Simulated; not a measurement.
System: H5PbCBr3N2 (CH(NH2)2PbBr3).

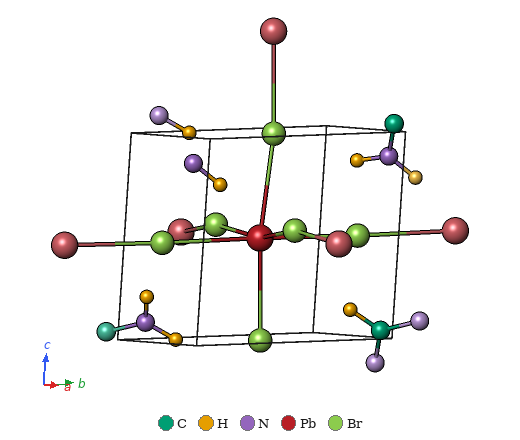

The structure (carbon teal, hydrogen orange, nitrogen purple, lead red, bromine green). Some periodic images of atoms are drawn too.

The structure was built from a prototype and need not be the compound's stable phase.

```xyz
12
Lattice="5.9716 0.0837 0.3733 0.0837 6.0123 0.1377 0.3733 0.1377 6.0126" Properties=species:S:1:pos:R:3 pbc="T T T"
C     0.0458    5.6705    0.3713
H    -0.0768    4.7669    0.9721
N     5.4960    0.0548    5.6041
N     0.9156    0.4869    0.5829
H     4.4767    5.2395   -0.4530
H     1.6119    6.2805    1.5139
H     5.5736    0.8651    4.9813
H     1.4826    1.4970    6.1016
Pb    3.1748    3.0849    3.1935
Br    2.9230    3.2590    0.2056
Br    3.1525    0.0709    3.0922
Br    0.2305    2.8758    3.3129
```

The structure was relaxed with PBE-D3(BJ). The runs that relaxed it are not among those shown. Spin-orbit coupling is left out unless a run names it. PAW set soft_2, made with PBE.

Gaps computed with an electronic-structure code without a self-energy: PBE 1.95 eV.

Question: What gap should G0W0 on PBE give (4×4×4 mesh, 896 empty bands, screening to 150 eV, default PAW files)?

About 3.10 eV: on its mesh the run moves the gap from 1.96 eV by +1.15 eV. Bands and cutoff are finite, so the gap is not at the basis limit. The miss can reach some tenths of an eV and take either sign; the mesh is an error of its own. Where an edge is built on 6p states of lead, bismuth or thallium, scalar-relativistic gaps usually stand too wide, by a few tenths to over one eV. The many-body steps are scalar-relativistic: spin-orbit coupling is not in them.

Run times and hardware (PBE, H5PbCBr3N2, 12 atoms, k-mesh 4×4×4, cutoff 420 eV), all on 1 × NVIDIA H100 80GB HBM3 (shared by up to 6 runs) with 3 threads of AMD EPYC 7R13 (Zen 3), shared host:

| run | empty bands | screening cutoff | frequencies | wall time |
| --- | --- | --- | --- | --- |
| SCF and bands | – | – | – | 9.6 s |
| G0W0 | 896 | 150 eV | contour deformation | 8.7 min |

[Paths, hosts, dates, memory and timing lines, banners, echoed tables and standing remarks are left out of the program output.]

[Logs are printed without paths, hosts, clocks, repeated set-up lines and the standing remarks that a program may print on its own settings, such as how far it seeks lower states.]

[Runs of the session that timed out or met a known fault of the program may be left out.]

[Cells called generated may have been cut or substituted from an entry of the Crystallography Open Database or the Materials Project.]

[Hosts, paths, dates, database ids (printed as entryN), source tags and the programs' standing remarks are cut or masked in the printed files.]
